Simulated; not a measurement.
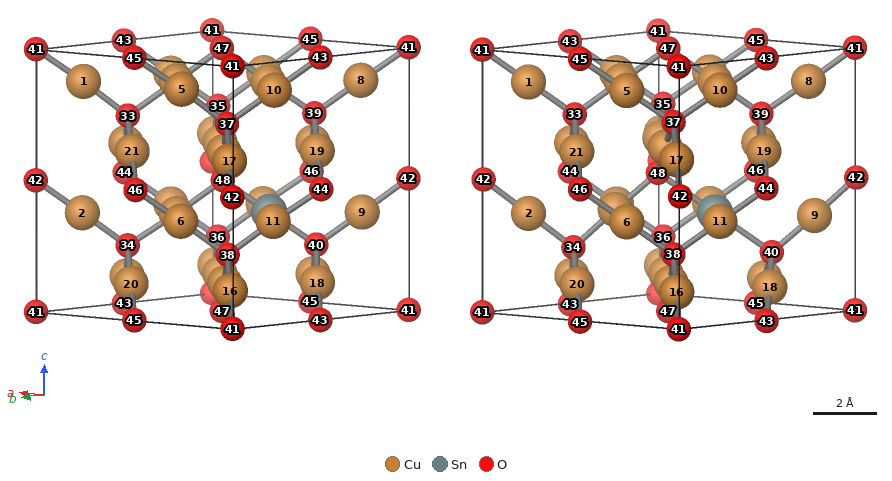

Two geometries of a defect cell of composition Cu31SnO16 (cell charge +3), drawn at one scale. One is the start of a relaxation, the other its converged end. The picture is a ball-and-stick view of the cell of the calculation (origin shifted), seen from a free direction.

Level of theory: DFT, PBEsol, PAW, plane waves. (plane-wave cutoff 420 eV; k-point mesh 1 × 1 × 1; mesh shifted by (0.25, 0.25, 0.25); no spin polarisation; atoms relaxed in a fixed cell; force threshold 0.03 eV/Å; at most 80 steps)

Question: Which one is relaxed?

Answer: The right one is the relaxed one. The largest move is that of an O atom, 0.42 Å along [1 1 1]. By element the largest moves are O 0.42 Å, Cu 0.27 Å, Sn 0.03 Å. The cell doesn't change. Some distances before and after: O–Sn 1.810 → 2.233 Å, O–Sn 1.841 → 2.233 Å, Cu–O 1.879 → 1.805 Å, Cu–O 1.902 → 1.833 Å. Among the angles between lasting bonds that change: Cu–O–Cu 111.6° → 100.6°, Cu–O–Cu 111.0° → 100.5°, Cu–O–Cu 108.8° → 100.4°. Over 5 geometry steps the energy falls by 2.409 eV per cell of the calculation. The largest force component goes from 3.8 to 0.0032 eV/Å.

Limits of the set-up: the periodic images lie only 8.4 Å apart, so the values are limited by the cell's size; the cell is charged, on a uniform background, and energies carry no finite-size correction.

The PBEsol relaxation behind this (48 atoms in its input) took 5.3 s (wall time) on one NVIDIA GB200 GPU, with 8 threads of Arm Neoverse V2. The command was `dft run in.yaml --threads 8 --pin off --max-ram 118750MiB --runs-dir r --events-out ev --progress --plain --backend cuda --devices 0, --max-vram 170GiB`. The host was shared, so the time is rough. The program was a development build.
